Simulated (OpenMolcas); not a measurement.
# A workflow on [NH3]+ (SMILES [NH3+])

Aim: the energy (UHF/3-21G), then a single-point energy (CASSCF(3,3)/3-21G), then the energy (CASPT2(3,3)/3-21G), then the energy (SC-NEVPT2(3,3)/3-21G), then the energy (MRCI(3,3)/3-21G) of [NH3]+. 

The results are computed with OpenMolcas 26.06.

### Step 1. The structure to begin with

[NH3]+: 4 atoms, total charge +1, spin state doublet. SMILES: `[NH3+]`. The N1–H4 distance was set to 1.541 Å, away from the relaxed value. At this shape a bond of the SMILES string is far longer than usual.

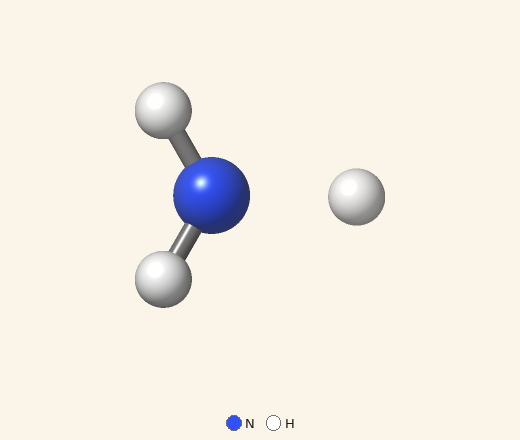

Viewed from a chosen angle; nitrogen blue, hydrogen white.

### Step 2. The energy at UHF/3-21G (run 1)

step1.input

```
&gateway
baslib
$CurrDir
coord
4
angstrom
N       -0.242091      -0.240761       0.384071
H        0.268469      -0.478691       1.243701
H       -1.237691      -0.479461       0.294591
H        0.484620       0.479080      -0.769160
basis
3-21G
group
NoSym
&seward
&scf
uhf
charge
1
spin
2
scramble
0.25
prorbitals
1 1
```

The basis set 3-21G is read from a file made from the Basis Set Exchange's data (not shown).

The run is started by

```console
$ export MOLCAS_MEM=1860
$ pymolcas step1.input > step1.log
```

Log:

```text
--- Start Module: gateway ---
[...]
--- Stop Module: gateway /rc=_RC_ALL_IS_WELL_ ---
--- Start Module: seward ---
[...]
      Basis functions           15
--- Stop Module: seward /rc=_RC_ALL_IS_WELL_ ---
--- Start Module: scf ---
[...]
       Convergence after  18 Iterations
[...]
::    Total SCF energy                                -55.4899245081
[...]
      Total spin, S                                     0.5479304782
[...]
      Total electronic charge=    9.000000
      Total            charge=    1.000000
[...]
      Dipole Moment (debye):
      Origin of the operator (angstrom)=   -0.2278   -0.2264    0.3614
                   X=  5.2577E-01               Y=  5.2657E-01               Z= -8.3372E-01           Total=  1.1175E+00
      Center of Charge (angstrom)
[...]
--- Stop Module: scf /rc=_RC_ALL_IS_WELL_ ---
[...]
```

Run time: 1.6 s. Hardware: 1 thread of Arm Neoverse V2, shared host; peak memory 0.37 GiB.

### Step 3. The energy at CASSCF(3,3)/3-21G (run 2)

step2.input

```
* H3N CASSCF

&GATEWAY
  BasLib = $CurrDir
  Coord
  4
  angstrom
  N       -0.242091      -0.240761       0.384071
  H        0.268469      -0.478691       1.243701
  H       -1.237691      -0.479461       0.294591
  H        0.484620       0.479080      -0.769160
  Basis = 3-21G
  Group = NoSym

&SEWARD

&RASSCF
  FileOrb = $CurrDir/step1.UnaOrb
  Spin = 2
  Nactel = 3 0 0
  Inactive = 3
  Ras2 = 3
  OrbListing = Nothing
  OrbAppear = Compact
```

The basis set 3-21G is read from a file made from the Basis Set Exchange's data (not shown).

The run is started by

```console
$ export MOLCAS_MEM=1860
$ pymolcas step2.input > step2.log
```

Log:

```text
--- Start Module: gateway ---
[...]
--- Stop Module: gateway /rc=_RC_ALL_IS_WELL_ ---
--- Start Module: seward ---
[...]
      Basis functions           15
--- Stop Module: seward /rc=_RC_ALL_IS_WELL_ ---
--- Start Module: rasscf ---
[...]
      Number of active orbitals                  3
[...]
      Spin quantum number                      0.5
[...]
      Active orbitals                            3
[...]
      Number of CSFs                             8
[...]
      Number of root(s) required                 1
[...]
      Convergence after  9 iterations
[...]
      printout of CI-coefficients larger than  0.05 for root  1
      energy=     -55.518094
      conf/sym  111     Coeff  Weight
             1  2u0  -0.97783 0.95615
             4  udu  -0.09220 0.00850
             6  uud  -0.05323 0.00283
             8  0u2  -0.18032 0.03252
      Natural orbitals and occupation numbers for root  1
      sym 1:   1.923633   1.000000   0.076367
      ************************************************************************************************************************
      *                                                    Final results                                                     *
[...]
::    RASSCF root number  1 Total energy:    -55.51809370
[...]
      Total electronic charge=    9.000000
      Total            charge=    1.000000
[...]
      Dipole Moment (debye):
      Origin of the operator (angstrom)=   -0.2278   -0.2264    0.3614
                   X=  3.2368E-01               Y=  3.2645E-01               Z= -5.1301E-01           Total=  6.8885E-01
      Center of Charge (angstrom)
[...]
--- Stop Module: rasscf /rc=_RC_ALL_IS_WELL_ ---
[...]
```

It took 1.5 s on 1 thread of Arm Neoverse V2, shared host; peak memory 0.37 GiB.

### Step 4. The energy at CASPT2(3,3)/3-21G (run 3)

step3.inp

```
* H3N CASPT2

&GATEWAY
 BASLIB
 $CurrDir
 COORD
 4
 angstrom
 N       -0.242091      -0.240761       0.384071
 H        0.268469      -0.478691       1.243701
 H       -1.237691      -0.479461       0.294591
 H        0.484620       0.479080      -0.769160
 BASIS
 3-21G
 GROUP
 NoSym

&SEWARD

&RASSCF
 FILEORB
 $CurrDir/step2.RasOrb
 SPIN
 2
 NACTEL
 3 0 0
 INACTIVE
 3
 RAS2
 3
 ORBLISTING
 Nothing
 ORBAPPEAR
 Compact

&CASPT2
 IMAGINARY
 0.1
 FROZEN
 1
```

The basis set 3-21G is read from a file made from the Basis Set Exchange's data (not shown).

The run is started by

```console
$ export MOLCAS_MEM=1860
$ pymolcas step3.inp > step3.log
```

Log:

```text
--- Start Module: gateway ---
[...]
--- Stop Module: gateway /rc=_RC_ALL_IS_WELL_ ---
[...]
      Basis functions           15
[...]
--- Start Module: rasscf ---
[...]
      Number of active orbitals                  3
[...]
      Spin quantum number                      0.5
[...]
      Active orbitals                            3
[...]
      Number of CSFs                             8
[...]
      Number of root(s) required                 1
[...]
      Convergence after  4 iterations
[...]
      printout of CI-coefficients larger than  0.05 for root  1
      energy=     -55.518094
      conf/sym  111     Coeff  Weight
             1  2u0  -0.97783 0.95615
             4  udu  -0.09220 0.00850
             6  uud  -0.05323 0.00283
             8  0u2  -0.18032 0.03252
      Natural orbitals and occupation numbers for root  1
      sym 1:   1.923633   1.000000   0.076367
      ************************************************************************************************************************
      *                                                    Final results                                                     *
[...]
::    RASSCF root number  1 Total energy:    -55.51809370
[...]
      Total electronic charge=    9.000000
      Total            charge=    1.000000
[...]
      Dipole Moment (debye):
      Origin of the operator (angstrom)=   -0.2278   -0.2264    0.3614
                   X=  3.2368E-01               Y=  3.2645E-01               Z= -5.1302E-01           Total=  6.8886E-01
      Center of Charge (angstrom)
[...]
--- Stop Module: rasscf /rc=_RC_ALL_IS_WELL_ ---
--- Start Module: caspt2 ---
[...]
 ###    WARNING: User changed nr of frozen orbitals.                         ###
 ###############################################################################
[...]
      E2 (Variational):          -0.0750022018
      Total energy:             -55.5930959037
[...]
      Reference weight:           0.97723
[...]
::    CASPT2 Root  1     Total energy:    -55.59309590
[...]
--- Stop Module: caspt2 /rc=_RC_ALL_IS_WELL_ ---
[...]
```

It took 1.5 s on 1 thread of Arm Neoverse V2, shared host; peak memory 0.37 GiB.

### Step 5. A single-point energy at SC-NEVPT2(3,3)/3-21G (run 4)

step4.inp

```
&gateway
 baslib=$CurrDir
 coord
 4
 angstrom
 N       -0.242091      -0.240761       0.384071
 H        0.268469      -0.478691       1.243701
 H       -1.237691      -0.479461       0.294591
 H        0.484620       0.479080      -0.769160
 basis=3-21G
 group=NoSym

&seward

&rasscf
 fileorb=$CurrDir/step2.RasOrb
 spin=2
 nactel=3 0 0
 inactive=3
 ras2=3
 orblisting=Nothing
 orbappear=Compact

&caspt2
 sc-nevpt2
 frozen=1
```

The basis set 3-21G is read from a file made from the Basis Set Exchange's data (not shown).

The run is started by

```console
$ export MOLCAS_MEM=1860
$ pymolcas step4.inp > step4.log
```

Log:

```text
--- Start Module: gateway ---
[...]
--- Stop Module: gateway /rc=_RC_ALL_IS_WELL_ ---
[...]
      Basis functions           15
[...]
--- Start Module: rasscf ---
[...]
      Number of active orbitals                  3
[...]
      Spin quantum number                      0.5
[...]
      Active orbitals                            3
[...]
      Number of CSFs                             8
[...]
      Number of root(s) required                 1
[...]
      Convergence after  4 iterations
[...]
      printout of CI-coefficients larger than  0.05 for root  1
      energy=     -55.518094
      conf/sym  111     Coeff  Weight
             1  2u0  -0.97783 0.95615
             4  udu  -0.09220 0.00850
             6  uud  -0.05323 0.00283
             8  0u2  -0.18032 0.03252
      Natural orbitals and occupation numbers for root  1
      sym 1:   1.923633   1.000000   0.076367
      ************************************************************************************************************************
      *                                                    Final results                                                     *
[...]
::    RASSCF root number  1 Total energy:    -55.51809370
[...]
      Total electronic charge=    9.000000
      Total            charge=    1.000000
[...]
      Dipole Moment (debye):
      Origin of the operator (angstrom)=   -0.2278   -0.2264    0.3614
                   X=  3.2368E-01               Y=  3.2645E-01               Z= -5.1302E-01           Total=  6.8886E-01
      Center of Charge (angstrom)
[...]
--- Stop Module: rasscf /rc=_RC_ALL_IS_WELL_ ---
--- Start Module: caspt2 ---
[...]
 ###    WARNING: User changed nr of frozen orbitals.                         ###
 ###############################################################################
[...]
      E2 (Variational):          -0.0758482924
[...]
      E2 (Variational):          -0.0754966626
      Total energy:             -55.5935903645
[...]
      Reference weight:           0.97652
[...]
::    SC-NEVPT2 Root  1     Total energy:    -55.59359036
[...]
--- Stop Module: caspt2 /rc=_RC_ALL_IS_WELL_ ---
[...]
```

Run time: 1.5 s. Hardware: 1 thread of Arm Neoverse V2, shared host; peak memory 0.37 GiB.

### Step 6. The energy at MRCI(3,3)/3-21G (run 5)

step5.input

```
&GATEWAY
 BasLib=$CurrDir
 Coord
 4
 angstrom
 N       -0.242091      -0.240761       0.384071
 H        0.268469      -0.478691       1.243701
 H       -1.237691      -0.479461       0.294591
 H        0.484620       0.479080      -0.769160
 Basis=3-21G
 Group=NoSym

&SEWARD

&RASSCF
 FileOrb=$CurrDir/step2.RasOrb
 Spin=2
 Nactel=3 0 0
 Inactive=3
 Ras2=3
 OrbListing=Nothing
 OrbAppear=Compact

&MOTRA
 LumOrb
 Frozen=1

&GUGA
 Electrons=7
 Spin=2
 Inactive=2
 Active=3
 CIAll=1

&MRCI
 SDCI
```

The basis set 3-21G is read from a file made from the Basis Set Exchange's data (not shown).

The run is started by

```console
$ export MOLCAS_MEM=1860
$ pymolcas step5.input > step5.log
```

Log:

```text
--- Start Module: gateway ---
[...]
--- Stop Module: gateway /rc=_RC_ALL_IS_WELL_ ---
[...]
      Basis functions           15
[...]
      Number of active orbitals                  3
[...]
      Spin quantum number                      0.5
[...]
      Active orbitals                            3
[...]
      Number of CSFs                             8
[...]
      Number of root(s) required                 1
[...]
      Convergence after  4 iterations
[...]
      printout of CI-coefficients larger than  0.05 for root  1
      energy=     -55.518094
      conf/sym  111     Coeff  Weight
             1  2u0  -0.97783 0.95615
             4  udu  -0.09220 0.00850
             6  uud  -0.05323 0.00283
             8  0u2  -0.18032 0.03252
      Natural orbitals and occupation numbers for root  1
      sym 1:   1.923633   1.000000   0.076367
      ************************************************************************************************************************
      *                                                    Final results                                                     *
[...]
::    RASSCF root number  1 Total energy:    -55.51809370
[...]
      Dipole Moment (debye):
      Origin of the operator (angstrom)=   -0.2278   -0.2264    0.3614
                   X=  3.2368E-01               Y=  3.2645E-01               Z= -5.1302E-01           Total=  6.8886E-01
      Center of Charge (angstrom)
[...]
      *** WARNING: Default frozen orbitals is overwritten by user input.
      *** Default values:   1
[...]
--- Start Module: guga ---
[...]
--- Stop Module: guga /rc=_RC_ALL_IS_WELL_ ---
--- Start Module: mrci ---
[...]
       (But an ACPF correction will be computed)
       USE THE DEFAULT ACPF G-VALUE GFAC=  0.28571428571428570
[...]
                      CI ENERGY:   -55.60425519
[...]
                ACPF CORRECTION:    -0.00211869
[...]
      Total electronic charge=    9.000000
      Total            charge=    1.000000
[...]
     ACPF CORRECTION:     -0.00211869
[...]
  CI State   1     Total energy:    -55.60425519     QDav:     -0.00299562     QACPF:     -0.00211869
[...]
--- Stop Module: mrci /rc=_RC_ALL_IS_WELL_ ---
[...]
```

Run time: 1.6 s. Hardware: 1 thread of Arm Neoverse V2, shared host; peak memory 0.37 GiB.

### Step 7. Results

| quantity | value |
| --- | --- |
| run 1, UHF/3-21G: total energy | -55.48992 Eh |
| run 1, UHF/3-21G: HOMO energy (highest over α and β) | -23.14 eV |
| run 1, UHF/3-21G: LUMO energy (lowest over α and β) | -5.05 eV |
| run 1, UHF/3-21G: ⟨S²⟩ | 0.848 |
| run 2, CASSCF(3,3)/3-21G: total energy | -55.51809 Eh |
| run 3, CASPT2(3,3)/3-21G: total energy | -55.59310 Eh |
| run 4, SC-NEVPT2(3,3)/3-21G: total energy | -55.59359 Eh |
| run 5, MRCI(3,3)/3-21G: total energy | -55.60426 Eh |

**Reading.** Mulliken charges (run 3, CASPT2(3,3)/3-21G) of the CASSCF density run from -0.37 on N1 to +0.48 on H2. Mulliken charges (run 4, SC-NEVPT2(3,3)/3-21G) of the CASSCF density run from -0.37 on N1 to +0.48 on H2; they depend strongly on the basis.
